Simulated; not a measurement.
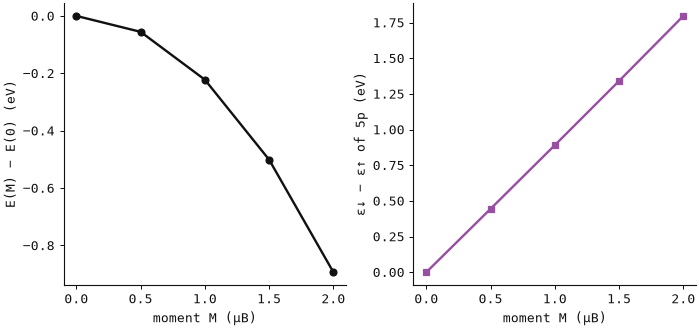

For Cs³⁺ in [Kr] 4d10 5s2 5p4, the spin moment of the 5p shell is fixed at a series of values. All numbers are computed, not measured: non-relativistic Kohn-Sham, PBE, spin-polarised, spherical densities, point nucleus (the in-house radial solver). The plot shows the energy and the exchange splitting.

What is the spin-polarisation energy, and which exchange integral follows?

The energy falls with the moment, to −0.893 eV at M = 2 μB, the largest moment run, in line with Hund's first rule (at fractional spins the functional's fractional-spin error adds to the fall). A fit E = −I M²/4 gives an exchange integral I of about 0.89 eV, and the exchange splitting grows nearly in proportion to M, to 1.80 eV (0.90 eV per μB).

Cost: 5 timed runs behind this took 0.16 s of wall time each, on one thread (processor not recorded).
